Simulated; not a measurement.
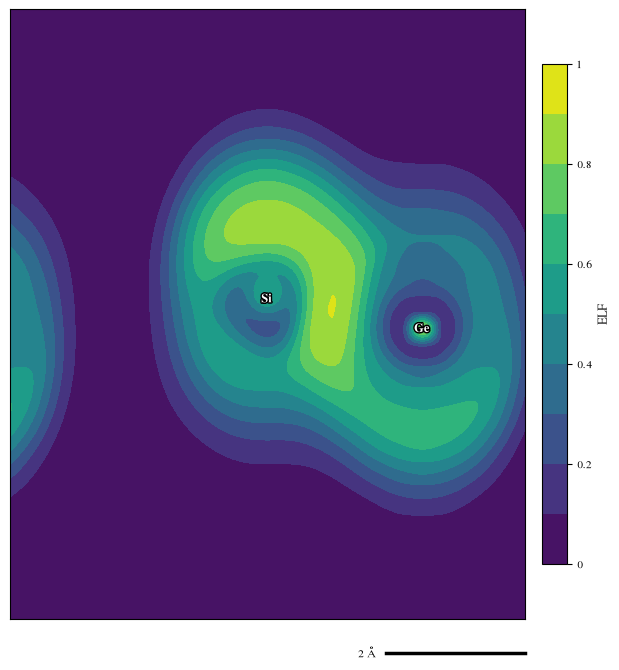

*SiGe (slab). Electron localisation function on the (110) plane of the calculation cell, a cut from vacuum to vacuum.*

A point of a scan over the structure, not its minimum; not relaxed (largest force 0.4 eV/Å); PAW files of the earlier set (soft_1).

Computed with DFT PBE, scalar-relativistic, plane waves, PAW.

Core electrons are frozen (PAW), and the valence fields are smoothed inside the atomic spheres.

```
Si Ge
1.0
     3.89600    0.00000    0.00000
    -1.94800    3.37403    0.00000
     0.00000    0.00000   28.00000
Si Ge
1 1
Direct
  0.33333 0.66667 0.50766
  0.66667 0.33333 0.49234
```

**Describe what can be read from this map.**

- The plane passes through Si and Ge nuclei.
- Si–Ge (2.29 Å): the ELF peaks at about 0.90 between the atoms (a covalent bond).
- The features right at Ge lie inside the PAW spheres, where the map follows smoothed inner orbitals and isn't to be read closely.

Time and hardware: the PBE single point behind this (2 atoms in its input) needed 17 s of wall time on one thread of Intel Xeon Platinum 8259CL (Skylake/Cascade Lake), with a peak memory of 0.55 GiB. The host was shared, so the time is rough. The program was a development build.
